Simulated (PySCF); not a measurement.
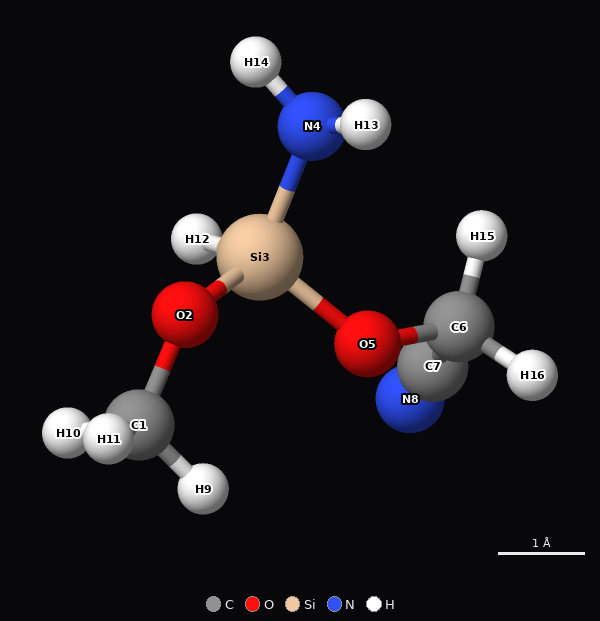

Figure 1. The structure as given in the input (ball-and-stick view, seen at a tilt; atoms are numbered from 1 in the order of the input).

## Spin–spin coupling calculation, with input and output: C$_{3}$H$_{8}$N$_{2}$O$_{2}$Si

System: C$_{3}$H$_{8}$N$_{2}$O$_{2}$Si.
Method: PBE0/def2-SVP indirect spin-spin coupling, non-relativistic, IEF-PCM dichloromethane (PySCF 2.14.0).

The geometry comes from this level: GFN2-xTB. It belongs to a series of runs on one base structure; here: solvent dichloromethane; PBE0/def2-SVP; guess sap; level_shift 0.1. Figures and captions count atoms from 1; the log counts them from 0 in places.

**Input**
```
{"job": {"kind": "j", "xc": "PBE0", "basis": "def2-SVP", "solvent": "dichloromethane", "scf": {"guess": "sap", "level_shift": 0.1}}, "charge": 0, "multiplicity": 1}
C     -1.729776    -1.989651     0.441785
O     -1.733455    -0.660219     0.000590
Si    -0.497525     0.226751    -0.547848
N     -0.966317     1.869085    -0.762740
O      0.630779     0.159103     0.635053
C      1.851482     0.836402     0.643510
C      2.880187     0.092432    -0.056616
N      3.674064    -0.517216    -0.607799
H     -0.926984    -2.159716     1.160630
H     -1.596017    -2.668705    -0.403158
H     -2.692393    -2.184726     0.915814
H      0.037674    -0.233575    -1.823554
H     -1.266734     2.378785     0.054670
H     -1.592926     2.074488    -1.522471
H      1.756896     1.823378     0.171511
H      2.163445     0.962329     1.689212
```

The first line tells a small driver script what to run in PySCF; the rest is the geometry in Å.

Command:
```bash
OMP_NUM_THREADS=1 python <driver script> task.json out
```

**What the program printed**
```
final grid: 132928 points
cycle   1  E = -665.3824987003  dE =  1.218e-01  |g| = 3.185e+00  |ddm| = 5.830e+00
cycle   2  E = -660.1094481376  dE =  5.273e+00  |g| = 4.808e+00  |ddm| = 7.293e+00
cycle   3  E = -667.5010030333  dE = -7.392e+00  |g| = 1.014e+00  |ddm| = 5.708e+00
cycle   4  E = -667.7099846065  dE = -2.090e-01  |g| = 3.202e-01  |ddm| = 9.601e-01
cycle   5  E = -667.7287722826  dE = -1.879e-02  |g| = 9.648e-02  |ddm| = 2.857e-01
cycle   6  E = -667.7308541193  dE = -2.082e-03  |g| = 1.281e-02  |ddm| = 8.469e-02
cycle   7  E = -667.7308831713  dE = -2.905e-05  |g| = 6.903e-03  |ddm| = 1.707e-02
cycle   8  E = -667.7308931496  dE = -9.978e-06  |g| = 1.531e-03  |ddm| = 6.354e-03
cycle   9  E = -667.7308936953  dE = -5.457e-07  |g| = 6.961e-04  |ddm| = 1.887e-03
cycle  10  E = -667.7308938099  dE = -1.147e-07  |g| = 2.185e-04  |ddm| = 6.624e-04
cycle  11  E = -667.7308938234  dE = -1.347e-08  |g| = 7.533e-05  |ddm| = 3.379e-04
cycle  12  E = -667.7308938247  dE = -1.301e-09  |g| = 4.591e-05  |ddm| = 1.071e-04
cycle  13  E = -667.7308938251  dE = -4.177e-10  |g| = 1.301e-05  |ddm| = 2.837e-05
level shift removed, Fock matrix diagonalised once more
converged SCF energy = -667.7308938251

Indirect spin-spin couplings (Hz)
  i      j    bonds     total        FC       PSO       DSO        SD
  0 C    1 O    1     10.010    11.891    -1.741    -0.140         -
  0 C    2 Si   2      2.706     2.457     0.222     0.040    -0.013
  0 C    3 N    3     -0.679    -0.683     0.002     0.042    -0.040
  0 C    4 O    3     -0.752    -0.740    -0.002    -0.010         -
  0 C    8 H    1    185.982   185.054     0.090     0.837         -
  0 C    9 H    1    185.101   184.182     0.116     0.803         -
  0 C   10 H    1    199.600   198.770     0.056     0.774         -
  0 C   11 H    3     -0.297    -0.198     0.066    -0.165         -
  0 C   12 H    4     -0.478    -0.327     0.158    -0.309         -
  0 C   13 H    4     -0.520    -0.345     0.170    -0.345         -
  1 O    2 Si   1     -9.883    -4.271    -5.811     0.085     0.114
  1 O    3 N    2      3.482     3.579    -0.128    -0.006     0.038
  1 O    5 C    3     -0.722    -0.794     0.020     0.052         -
  1 O    8 H    2     -1.782    -1.025    -0.820     0.063         -
  1 O    9 H    2     -2.597    -1.853    -0.813     0.069         -
  1 O   10 H    2    -10.116    -9.376    -0.781     0.041         -
  1 O   11 H    2    -12.419   -12.821     0.232     0.170         -
  1 O   12 H    3      1.407     1.376    -0.005     0.036         -
  1 O   13 H    3      1.535     1.532    -0.065     0.068         -
  1 O   14 H    4      0.296     0.125    -0.021     0.193         -
  1 O   15 H    4      0.174     0.089    -0.068     0.153         -
  2 Si   3 N    1     27.477    29.792    -2.609     0.054     0.239
  2 Si   4 O    1     -7.279    -2.767    -4.869     0.090     0.268
  2 Si   5 C    2      0.933     0.715     0.206     0.017    -0.005
  2 Si   6 C    3      0.008     0.014     0.006    -0.016     0.004
  2 Si   8 H    3     -1.354    -1.499     0.118     0.015     0.011
  2 Si   9 H    3     -0.114    -0.246     0.071     0.070    -0.009
  2 Si  10 H    3     -8.327    -8.274    -0.321     0.352    -0.084
  2 Si  11 H    1   -220.588  -220.753     1.017    -0.593    -0.259
  2 Si  12 H    2      3.977     2.946     0.759     0.209     0.064
  2 Si  13 H    2     -0.947    -1.835     0.699     0.213    -0.025
  2 Si  14 H    3     -2.316    -2.379     0.139    -0.092     0.016
  2 Si  15 H    3     -5.824    -5.809    -0.263     0.317    -0.070
  3 N    4 O    2      2.864     3.031    -0.198    -0.004     0.034
  3 N    5 C    3     -1.289    -1.283    -0.011    -0.004     0.010
  3 N    8 H    4      0.152     0.054    -0.043     0.140     0.001
  3 N   11 H    2    -14.917   -15.123     0.121     0.071     0.015
  3 N   12 H    1    -90.039   -86.800    -2.725    -0.349    -0.165
  3 N   13 H    1    -92.153   -88.900    -2.731    -0.337    -0.185
  4 O    5 C    1      9.440    11.077    -1.469    -0.168         -
  4 O    6 C    2     -2.433    -2.908     0.515    -0.040         -
  4 O    7 N    3      1.457     1.573    -0.066    -0.013    -0.037
  4 O    8 H    4     -0.174    -0.077     0.141    -0.238         -
  4 O    9 H    4     -0.243    -0.261    -0.042     0.060         -
  4 O   10 H    4      0.221     0.173    -0.066     0.114         -
  4 O   11 H    2    -10.880   -11.173     0.167     0.127         -
  4 O   12 H    3      0.048    -0.041     0.092    -0.002         -
  4 O   13 H    3     -3.009    -3.302    -0.032     0.326         -
  4 O   14 H    2     -2.571    -1.800    -0.798     0.027         -
  4 O   15 H    2     -8.683    -7.924    -0.760     0.001         -
  5 C    6 C    1    158.755   160.011    -1.554     0.298         -
  5 C    7 N    2      2.543     2.297     0.286     0.060    -0.101
  5 C   11 H    3     -0.041     0.008     0.016    -0.065         -
  5 C   14 H    1    187.739   186.669    -0.018     1.088         -
  5 C   15 H    1    206.034   205.070    -0.065     1.029         -
  6 C    7 N    1    -54.108   -49.320     0.761    -0.008    -5.541
  6 C   14 H    2    -13.327   -13.349    -0.054     0.076         -
  6 C   15 H    2    -14.250   -14.256    -0.030     0.036         -
  7 N   11 H    5     -0.193    -0.210     0.066    -0.026    -0.024
  7 N   14 H    3     -3.427    -3.277    -0.336     0.191    -0.004
  7 N   15 H    3     -3.490    -3.348    -0.332     0.198    -0.008
  8 H    9 H    2    -10.729   -10.344     1.907    -2.292         -
  8 H   10 H    2    -11.109   -10.621     1.969    -2.457         -
  8 H   11 H    4     -0.381     0.077     0.298    -0.756         -
  8 H   12 H    5     -0.414     0.035     0.437    -0.886         -
  8 H   13 H    5     -0.626     0.064     0.794    -1.484         -
  8 H   14 H    6     -0.332     0.021     0.560    -0.914         -
  9 H   10 H    2    -11.235   -10.717     2.019    -2.537         -
  9 H   11 H    4      0.286     0.073    -0.326     0.539         -
  9 H   12 H    5     -0.556     0.069     0.780    -1.406         -
  9 H   13 H    5     -0.388     0.060     0.467    -0.915         -
  9 H   14 H    6     -0.450     0.004     0.592    -1.046         -
  9 H   15 H    6     -0.326    -0.004     0.554    -0.876         -
 10 H   11 H    4     -0.771    -0.107     0.884    -1.548         -
 10 H   12 H    5     -0.311     0.002     0.411    -0.724         -
 10 H   13 H    5     -0.383     0.009     0.542    -0.934         -
 10 H   14 H    6     -0.415     0.023     0.669    -1.107         -
 10 H   15 H    6     -0.262     0.008     0.489    -0.759         -
 11 H   12 H    3      4.442     6.043     1.393    -2.994         -
 11 H   13 H    3     -0.645    -0.409     0.098    -0.335         -
 11 H   15 H    4     -0.946    -0.281     0.993    -1.658         -
 12 H   13 H    2     -8.939    -9.060     4.467    -4.345         -
 12 H   14 H    5      0.355    -0.001    -0.480     0.836         -
 13 H   14 H    5     -0.243     0.012     0.587    -0.842         -
 13 H   15 H    5     -0.560    -0.012     1.011    -1.559         -
 14 H   15 H    2    -16.222   -15.983     1.718    -1.956         -
```

**Key numbers**

| quantity | value |
| --- | --- |
| outcome | converged |
| total energy | −667.730894 hartree |
| HOMO | −7.66 eV |
| LUMO | 0.35 eV |
| dipole moment | 4.42 D |
| hardware | 1 CPU thread, shared host |
| wall time | 1.8 min |
| peak memory | 0.96 GiB |

**Notes**

Settings chosen away from the usual ones: solvent dichloromethane; PBE0/def2-SVP; guess sap; level_shift 0.1.

Hardware used: one thread of Intel Xeon at 2.5 GHz. The machine was shared with other jobs.
